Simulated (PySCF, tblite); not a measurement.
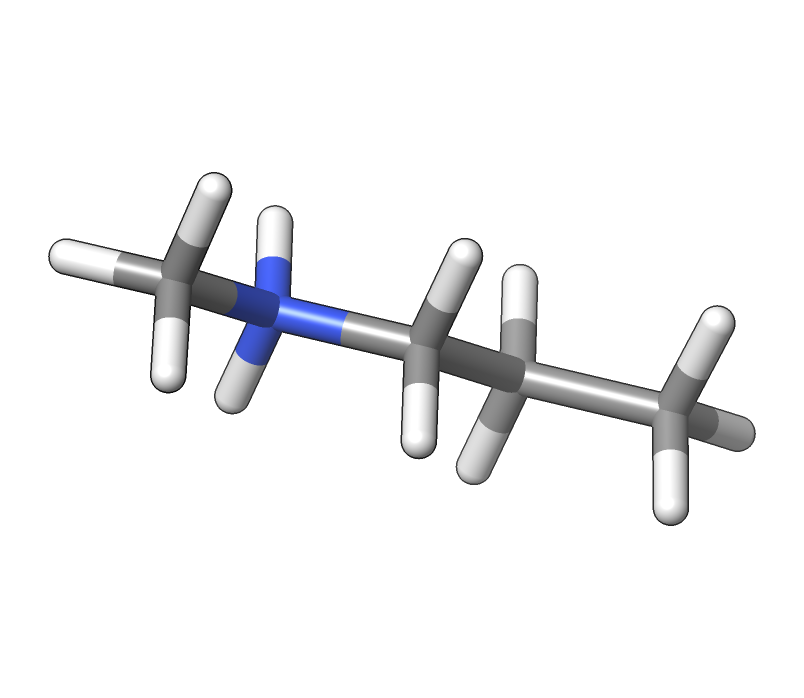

Colours: carbon grey, nitrogen blue, hydrogen white.

Charge +1, singlet. The computed structure is the end point of a GFN2-xTB optimisation. A GFN2-xTB frequency run at this geometry shows a minimum.

**Give the formula.**

C4H12N(+), 17 atoms: 4 carbon, 12 hydrogen and 1 nitrogen.

**What is its SMILES?**

CCC[NH2+]C

**What is the point group of this geometry?**

Cs.

**Does it have rings?**

It has no ring.

The parts below concern this one geometry. Atoms keep their numbers from picture to picture.

**Bond orders**

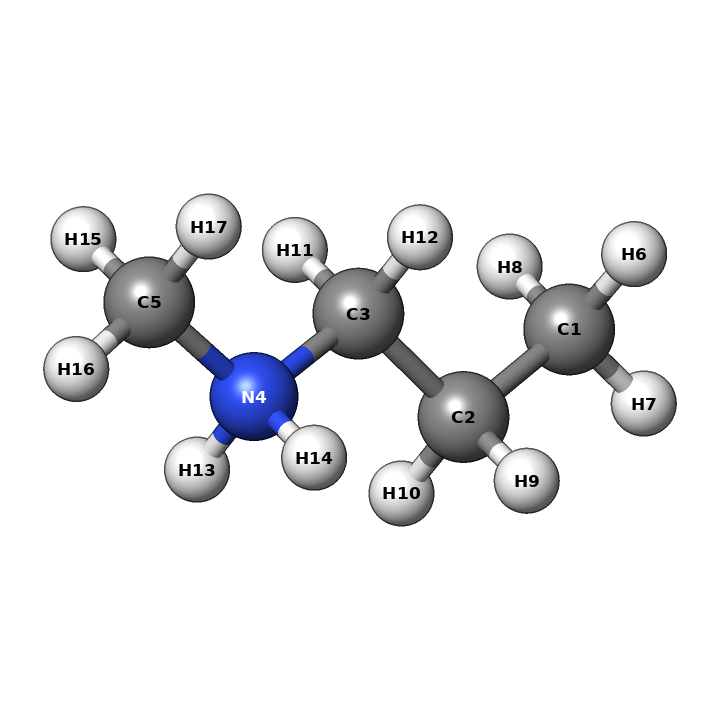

Every bond is drawn as one stick. A GFN2-xTB frequency run at this geometry shows a minimum. Computed with PBE0/pcSseg-1 (PySCF 2.14.0).

List the Mayer bond orders of C1–C2, C1–H7, C1–H6, C2–C3, C2–H9, C3–N4, C3–H11, N4–C5, N4–H13, C5–H16, C5–H15 (one bond of each equivalent set).

| bond | Mayer order | length (Å) |
| --- | --- | --- |
| C1–C2 | 1.06 | 1.526 |
| C1–H7 | 0.95 | 1.085 |
| C1–H6 | 0.96 | 1.086 |
| C2–C3 | 1.02 | 1.525 |
| C2–H9 | 0.94 | 1.092 |
| C3–N4 | 0.84 | 1.490 |
| C3–H11 | 0.94 | 1.091 |
| N4–C5 | 0.90 | 1.477 |
| N4–H13 | 0.90 | 1.028 |
| C5–H16 | 0.95 | 1.088 |
| C5–H15 | 0.95 | 1.088 |

**Electronic properties**

A GFN2-xTB frequency run at this geometry shows a minimum. Method: PBE0/pcSseg-1, gas phase (PySCF 2.14.0).

**Give the LUMO energy (Kohn–Sham orbital) at this level.**

−4.41 eV.

**Estimate the HOMO energy (Kohn–Sham orbital).**

−13.89 eV.

**NMR shielding**

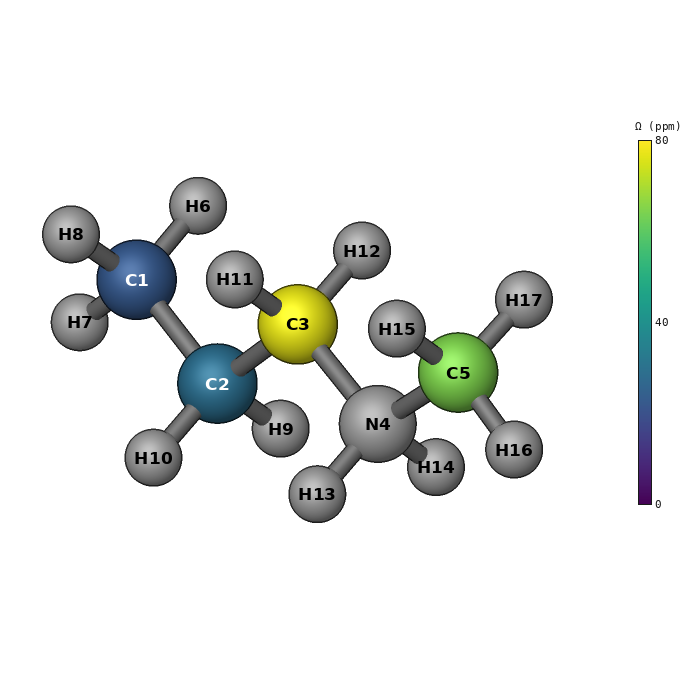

The C atoms are coloured by the span of their shielding tensor. A GFN2-xTB frequency run at this geometry shows a minimum. Method: GIAO PBE0/pcSseg-1 NMR shielding, non-relativistic, gas phase (PySCF 2.14.0). Principal shieldings σ11 ≤ σ22 ≤ σ33, span Ω = σ33 − σ11, skew κ = 3(σiso − σ22)/Ω.

**Which C atom has the most anisotropic shielding?**

C3, with a span of 77 ppm.

Give the shielding tensors of the C atoms.

```csv
atom,σ11,σ22,σ33,σiso,Ω,κ
C1,166.8,169.1,189.0,175.0,22.2,0.79
C2,143.7,164.2,172.4,160.1,28.8,−0.43
C3,91.7,124.6,168.7,128.3,77.0,0.15
C5,125.4,132.6,190.0,149.3,64.6,0.78
```

Shieldings and span in ppm.

Wall times with 17 atoms in the input: PBE0/pcSseg-1 NMR shielding in PySCF, 13 s, on one thread of Arm Neoverse V2. Time covers all that its run computed. The hosts were shared with other jobs, which can slow a run.
